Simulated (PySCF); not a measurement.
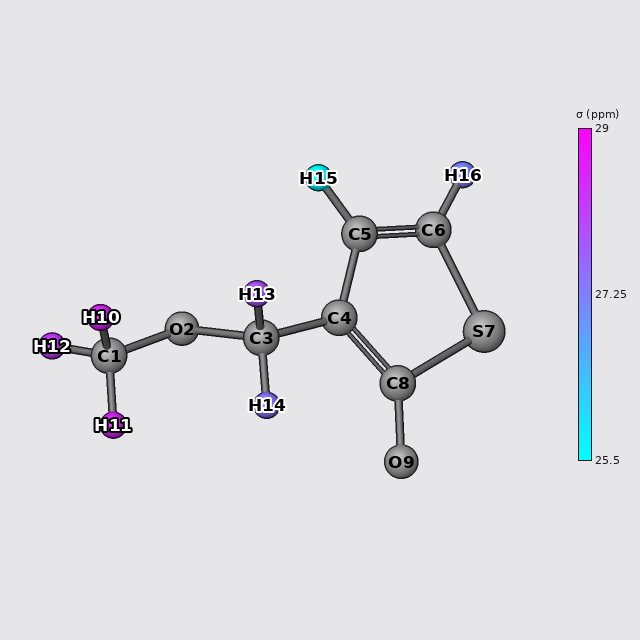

Atoms are coloured by their isotropic NMR shieldings (H only, the others grey). State: charge −1, singlet. Geometry: an end point of a reaction path computed with GFN2-xTB. Level of theory: GIAO PBE0/pcSseg-1 NMR shielding, non-relativistic, gas phase (PySCF 2.14.0).

List the isotropic NMR shieldings of the H atoms.

| atom | σ (ppm) |
| --- | --- |
| H10 | 28.49 |
| H11 | 28.50 |
| H12 | 28.20 |
| H13 | 27.79 |
| H14 | 27.42 |
| H15 | 25.51 |
| H16 | 27.16 |

Timing: the PBE0/pcSseg-1 NMR shielding run behind this (16 atoms in its input) took 67 s (wall time) on one thread of Intel Xeon at 2.5 GHz, with a peak memory of 0.93 GiB. The host was shared with other jobs.
